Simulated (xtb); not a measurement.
Geometry relaxation of GaN3H6 (part 1 of 3)

System: GaN3H6 (Ga(NH2)3), SMILES [NH2][Ga]([NH2])[NH2].
Method: GFN1-xTB (xtb 6.7.1 later snapshot).

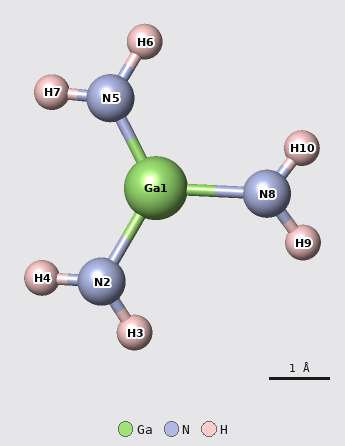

Figure 1. The structure as given in the input (ball-and-stick view, seen on its broad side; atoms are numbered from 1 in the order of the input). Sticks mark near contacts. Bond lengths as drawn: Ga–N 1.70 to 1.87 Å and H–N 0.98 to 1.14 Å.

Input file (struc.tmol)
```
$coord
      0.033089104442      0.171832796512     -0.191674920821  ga
      3.456214595634      0.053309173976     -0.462623852570  n
      4.299996207541     -1.695197717357      0.038455926636  h
      4.393273089052      1.718479143212     -0.000359047964  h
     -1.619419699759      2.916433225396     -0.184645139637  n
     -3.690408354259      2.953282884826      0.394707095651  h
     -0.776960896140      4.594491126803      0.049510824465  h
     -1.706006950790     -2.909044396249     -0.348106449417  n
     -0.970601132130     -4.704189728337      0.168714748407  h
     -3.502286118553     -3.078023706313      0.095336682987  h
$end
```

File detailed.inp
```
$chrg 0
$spin 0
$end
```

Launch command:
```bash
xtb struc.tmol --gfn 1 -I detailed.inp --ohess crude | tee out.txt
```

What the program printed
```
* xtb version 6.7.1
   ID    Z sym.   atoms
    1   31 ga     1
    2    7 n      2, 5, 8
    3    1 h      3, 4, 6, 7, 9, 10

           -------------------------------------------------
          |                Calculation Setup                |
           -------------------------------------------------

          program call               : xtb struc.tmol --gfn 1 -I detailed.inp --ohess crude
          coordinate file            : struc.tmol
          omp threads                :                     1

           -------------------------------------------------
          |                 G F N 1 - x T B                 |
           -------------------------------------------------

      * Hamiltonian:
        H0-scaling (s, p, d)           1.850000    2.250000    2.000000
        zeta-weighting                 0.000000
      * Dispersion:
        s8                             2.400000
        a1                             0.630000
        a2                             5.000000
        s9                             0.000000
      * Repulsion:
        kExp                           1.500000
        rExp                           1.000000
      * Coulomb:
        alpha                          2.000000
        third order                    atomic
        anisotropic                    false
      * Halogen bond correction:
        rad-scale                      1.300000
        damping                        0.440000

          ...................................................
          :                      SETUP                      :
          :.................................................:
          :  # basis functions                  34          :
          :  # atomic orbitals                  33          :
          :  # shells                           21          :
          :  # electrons                        24          :
          :  # halogen bonds                     0          :
          :  max. iterations                   250          :
          :  Hamiltonian                  GFN1-xTB          :
          :  restarted?                      false          :
          :  GBSA solvation                  false          :
          :  PC potential                    false          :
          :  electronic temp.          300.0000000     K    :
          :  accuracy                    1.0000000          :
          :  -> integral cutoff          0.2500000E+02      :
          :  -> integral neglect         0.1000000E-07      :
          :  -> SCF convergence          0.1000000E-05 Eh   :
          :  -> wf. convergence          0.2000000E-04 e    :
          :  Broyden damping             0.4000000          :
          :  net charge                          0          :
          :  unpaired electrons                  0          :
          ...................................................

 iter      E             dE          RMSdq      gap      omega  full diag
   1    -14.1880746 -0.141881E+02  0.638E+00    5.38       0.0  T
   2    -14.2538691 -0.657945E-01  0.420E+00    6.10       1.0  T
   3    -14.2646248 -0.107557E-01  0.199E+00    5.85       1.0  T
   4    -14.2661087 -0.148391E-02  0.142E-01    5.94       1.0  T
   5    -14.2663534 -0.244664E-03  0.499E-02    5.95       1.0  T
   6    -14.2663711 -0.177209E-04  0.754E-03    5.95       4.2  T
   7    -14.2663717 -0.588660E-06  0.197E-03    5.95      16.0  T
   8    -14.2663717 -0.220478E-07  0.280E-04    5.95     112.8  T
   9    -14.2663717  0.119969E-08  0.371E-04    5.95      85.3  T
  10    -14.2663717 -0.139333E-08  0.212E-05    5.95    1491.3  T
  11    -14.2663717 -0.445155E-11  0.860E-07    5.94   36763.4  T

   *** convergence criteria satisfied after 11 iterations ***

         #    Occupation            Energy/Eh            Energy/eV
      -------------------------------------------------------------
         1        2.0000           -0.7126851             -19.3931
       ...           ...                  ...                  ...
         6        2.0000           -0.5169108             -14.0659
         7        2.0000           -0.4969690             -13.5232
         8        2.0000           -0.4419131             -12.0251
         9        2.0000           -0.4313452             -11.7375
        10        2.0000           -0.4033307             -10.9752
        11        2.0000           -0.3733629             -10.1597
        12        2.0000           -0.3643775              -9.9152 (HOMO)
        13                         -0.1459028              -3.9702 (LUMO)
        14                         -0.1085367              -2.9534
        15                         -0.0970929              -2.6420
        16                         -0.0933885              -2.5412
        17                         -0.0909424              -2.4747
       ...                                ...                  ...
        33                          0.9504736              25.8637
      -------------------------------------------------------------
                  HL-Gap            0.2184747 Eh            5.9450 eV
             Fermi-level           -0.2551401 Eh           -6.9427 eV

 SCC (total)                   0 d,  0 h,  0 min,  0.007 sec
 SCC setup                      ...        0 min,  0.000 sec (  1.114%)
 Dispersion                     ...        0 min,  0.000 sec (  0.501%)
 classical contributions        ...        0 min,  0.000 sec (  0.123%)
 integral evaluation            ...        0 min,  0.001 sec ( 21.173%)
 iterations                     ...        0 min,  0.003 sec ( 37.308%)
 molecular gradient             ...        0 min,  0.003 sec ( 37.681%)
 printout                       ...        0 min,  0.000 sec (  1.905%)

         :::::::::::::::::::::::::::::::::::::::::::::::::::::
         ::                     SUMMARY                     ::
         :::::::::::::::::::::::::::::::::::::::::::::::::::::
         :: total energy             -14.139307427537 Eh    ::
         :: gradient norm              0.182071942159 Eh/a0 ::
         :: HOMO-LUMO gap              5.944998514934 eV    ::
         ::.................................................::
         :: SCC energy               -14.266371709451 Eh    ::
         :: -> electrostatic           0.071836200654 Eh    ::
         :: repulsion energy           0.129580252616 Eh    ::
         :: dispersion energy         -0.002515970702 Eh    ::
         :: halogen bond corr.         0.000000000000 Eh    ::
         :: add. restraining           0.000000000000 Eh    ::
         :: total charge               0.000000000000 e     ::
         :::::::::::::::::::::::::::::::::::::::::::::::::::::

      -----------------------------------------------------------
     |                   =====================                   |
     |                        A N C O P T                        |
     |                   =====================                   |
     |               Approximate Normal Coordinate               |
     |                Rational Function Optimizer                |
      -----------------------------------------------------------

          ...................................................
          :                      SETUP                      :
          :.................................................:
          :   optimization level             crude          :
          :   max. optcycles                   200          :
          :   ANC micro-cycles                  20          :
          :   degrees of freedom                24          :
          :.................................................:
          :   RF solver                   davidson          :
          :   write xtbopt.log                true          :
          :   linear?                        false          :
          :   energy convergence         0.5000000E-03 Eh   :
          :   grad. convergence          0.1000000E-01 Eh/α :
          :   maximum RF displ.          1.0000000          :
          :   Hlow (freq-cutoff)         0.1000000E-01      :
          :   Hmax (freq-cutoff)         5.0000000          :
          :   S6 in model hess.         20.0000000          :
          ...................................................

generating ANC from exact Hessian ...
Using Lindh-Hessian (1995)
 Shifting diagonal of input Hessian by    3.7591091105938831E-003
 Lowest  eigenvalues of input Hessian
    0.000000    0.000000    0.000000    0.000000    0.000000    0.000000
    0.010000    0.011027    0.011633    0.013719    0.017484    0.018171
    0.053043    0.055101    0.069131    0.073299    0.076638    0.105729
 Highest eigenvalues
    1.052665    1.163071    1.243960    1.269023    1.370247    1.641256

........................................................................
.............................. CYCLE    1 ..............................
........................................................................

 iter      E             dE          RMSdq      gap      omega  full diag
   1    -14.2663717 -0.142664E+02  0.536E-07    5.94       0.0  T
   2    -14.2663717  0.177636E-14  0.172E-07    5.94  100000.0  T
   3    -14.2663717 -0.177636E-14  0.684E-08    5.94  100000.0  T
     SCC iter.                  ...        0 min,  0.001 sec
     gradient                   ...        0 min,  0.003 sec
 * total energy  :   -14.1393074 Eh     change        0.8881784E-14 Eh
   gradient norm :     0.1820719 Eh/α   predicted     0.0000000E+00 (-100.00%)
   displ. norm   :     0.2983045 α      lambda       -0.3700508E-01
   maximum displ.:     0.1667060 α      in ANC's #13, #15, #19, ...

........................................................................
.............................. CYCLE    2 ..............................
........................................................................

 iter      E             dE          RMSdq      gap      omega  full diag
   1    -14.2965815 -0.142966E+02  0.220E-01    5.47       0.0  T
   2    -14.2969545 -0.373013E-03  0.780E-02    5.57       1.0  T
   3    -14.2969591 -0.462393E-05  0.415E-02    5.56       1.0  T
   4    -14.2969595 -0.434890E-06  0.677E-03    5.56       4.7  T
   5    -14.2969596 -0.507028E-07  0.224E-03    5.56      14.1  T
   6    -14.2969596 -0.184833E-07  0.246E-04    5.56     128.3  T
   7    -14.2969596 -0.168797E-09  0.197E-05    5.56    1605.2  T
   8    -14.2969596 -0.181011E-11  0.546E-06    5.56    5795.3  T
     SCC iter.                  ...        0 min,  0.002 sec
     gradient                   ...        0 min,  0.003 sec
 * total energy  :   -14.1654533 Eh     change       -0.2614585E-01 Eh
   gradient norm :     0.0714908 Eh/α   predicted    -0.2014901E-01 ( -22.94%)
   displ. norm   :     0.2733780 α      lambda       -0.1084018E-01
   maximum displ.:     0.1494493 α      in ANC's #6, #13, #15, ...

........................................................................
.............................. CYCLE    3 ..............................
........................................................................

 iter      E             dE          RMSdq      gap      omega  full diag
   1    -14.3097491 -0.143097E+02  0.185E-01    4.92       0.0  T
   2    -14.3099886 -0.239538E-03  0.773E-02    5.00       1.0  T
   3    -14.3099973 -0.866963E-05  0.433E-02    4.99       1.0  T
   4    -14.3099978 -0.506311E-06  0.659E-03    4.99       4.8  T
   5    -14.3099979 -0.105210E-06  0.237E-03    4.99      13.4  T
   6    -14.3099979 -0.135061E-07  0.148E-04    4.99     213.7  T
   7    -14.3099979 -0.706279E-10  0.287E-05    4.99    1102.9  T
     SCC iter.                  ...        0 min,  0.001 sec
     gradient                   ...        0 min,  0.003 sec
 * total energy  :   -14.1709249 Eh     change       -0.5471577E-02 Eh
   gradient norm :     0.0329570 Eh/α   predicted    -0.5825162E-02 (   6.46%)
   displ. norm   :     0.1378203 α      lambda       -0.2110685E-02
   maximum displ.:     0.0704136 α      in ANC's #6, #13, #12, ...

........................................................................
.............................. CYCLE    4 ..............................
........................................................................
```

The xtb run behind this (10 atoms in its input) took 0.37 s of wall time on one thread of Arm Neoverse V1. The host was shared with other jobs, which can slow a run.
